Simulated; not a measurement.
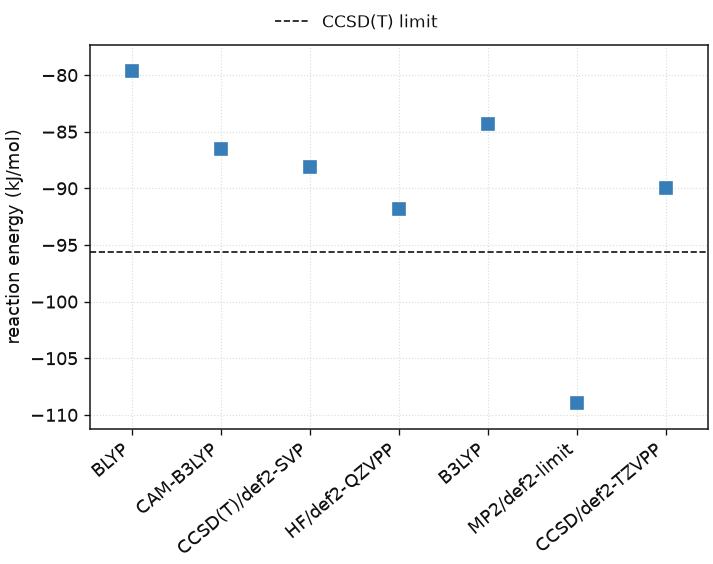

Electronic reaction energy of BSiH₄SF (FB[SiH2]S) + CH₄S (CS) → CH₆S₂Si (CS[SiH2]S) + BH₂F (BF) (SMILES in brackets) at several levels (functionals in def2-TZVPP unless a basis is named), isolated molecules at PBE0-D4 triple-zeta geometries, minima by their frequencies, no zero-point or thermal terms. The line is frozen-core CCSD(T) at the basis limit (MP2 extrapolated from triple and quadruple zeta, plus CCSD(T) less MP2 in a smaller set). The distance of CCSD(T)/def2-SVP and CCSD/def2-TZVPP to the limit includes basis error.

> What do zero-point energy and temperature add?

Zero-point change 2.6 kJ/mol; at 298.15 K and 1 bar the CCSD(T) limit plus thermal terms gives an enthalpy of reaction of −93.1 and a free energy of −87.3 kJ/mol (harmonic PBE0-D4 modes, ideal gas).

> Give the values.

| level | kJ/mol | less CCSD(T) limit |
| --- | --- | --- |
| BLYP | −79.7 | 16.0 |
| CAM-B3LYP | −86.5 | 9.1 |
| CCSD(T)/def2-SVP | −88.1 | 7.6 |
| HF/def2-QZVPP | −91.8 | 3.8 |
| B3LYP | −84.4 | 11.3 |
| MP2/def2-limit | −108.9 | −13.3 |
| CCSD/def2-TZVPP | −90.0 | 5.6 |
| CCSD(T) limit | −95.7 | 0.0 |

Caveats: one conformer of each flexible molecule.
